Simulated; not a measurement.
Input file:

```
crystal:
  periodic: [false, false, false]
  atoms:
    - {symbol: O, position_ang: [0.550449, -2.627440, 0.126891]}
    - {symbol: C, position_ang: [0.411408, -1.482115, 0.211951]}
    - {symbol: N, position_ang: [0.319440, -0.294839, 0.376334]}
    - {symbol: B, position_ang: [-0.199103, 0.931114, -0.071558]}
    - {symbol: Cl, position_ang: [-1.197382, 1.021108, -1.505806]}
    - {symbol: Cl, position_ang: [0.157386, 2.388072, 0.815888]}
basis:
  gaussian: {orbitals: def2-TZVPP}
hamiltonian: {xc: pbe0, dispersion: d4}
output: {orbitals: {seedname: orbitals}}
```

Command:

```sh
dft run in.yaml --threads 4 --pin off --events-out ev --progress --plain --max-ram 10444MiB
```

Geometry: PBE0-D4/def2-TZVP.

All numbers below come from RKS PBE0-D4/def2-TZVPP.

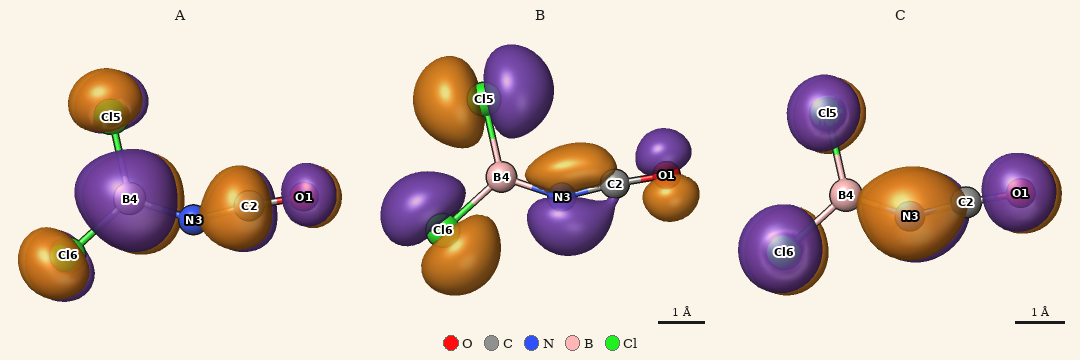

CBCl2NO (SMILES O=C=NB(Cl)Cl). Three frontier orbitals at ±0.1 Å⁻³ᐟ² (orange and purple are the two phases), in no order.

> Order the three orbitals by energy and name them.

C is the HOMO−1 (−9.58 eV). Its weight (Hirshfeld) is mainly on N3 (about 35 %), O1 (about 25 %), Cl6 (about 20 %), Cl5 (about 10 %) and C2 (about 10 %); it changes sign across the molecular plane (π type); π-antibonding (a node) across O1–C2. B is the HOMO (−9.08 eV). By Hirshfeld shares it lies mainly on Cl5 (about 35 %), Cl6 (about 30 %), N3 (about 15 %) and O1 (about 10 %); it is symmetric in the molecular plane (an in-plane orbital: σ, lone-pair or in-plane π type); largely a combination of lone pairs on Cl5, Cl6, N3 and O1. A is the LUMO (−1.85 eV). Its weight (Hirshfeld) is mainly on B4 (about 35 %), C2 (about 15 %), Cl6 (about 15 %), Cl5 (about 15 %), O1 (about 10 %) and N3 (about 10 %); it changes sign across the molecular plane (π type); π-bonding across C2–N3; π-antibonding (a node) across O1–C2, B4–Cl5 and B4–Cl6.

> What is the HOMO–LUMO gap?

7.23 eV between the orbital energies.

The PBE0-D4/def2-TZVPP single point behind this (6 atoms in its input) took 1.9 s of wall time on 4 threads of Arm Neoverse V2. The host was shared with other jobs. The program was a development build.
